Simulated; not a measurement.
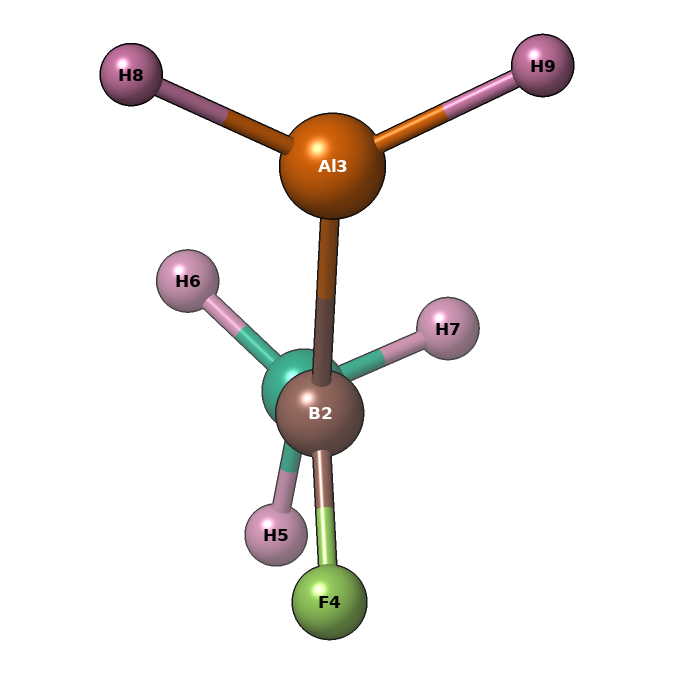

C1 lies behind B2. The molecule seen nearly along the B2–C1 bond, B2 in front. Depth is shown by fading: the farther an atom, the more it takes the colour of the background. The geometry was computed by an optimisation with PBE0-D4/def2-TZVP. No frequency run is at hand to confirm it as a minimum.

Question: What is the torsion angle Al3–B2–C1–H5? The sign is positive where the front bond must turn clockwise to cover the back bond.

Answer: −171°, antiperiplanar (anti).

Time and hardware: the PBE0-D4/def2-TZVP run behind this (9 atoms in its input) took 1.7 min on 2 threads of AMD EPYC 7R32. The host was shared, so the time is rough. The program was a development build.
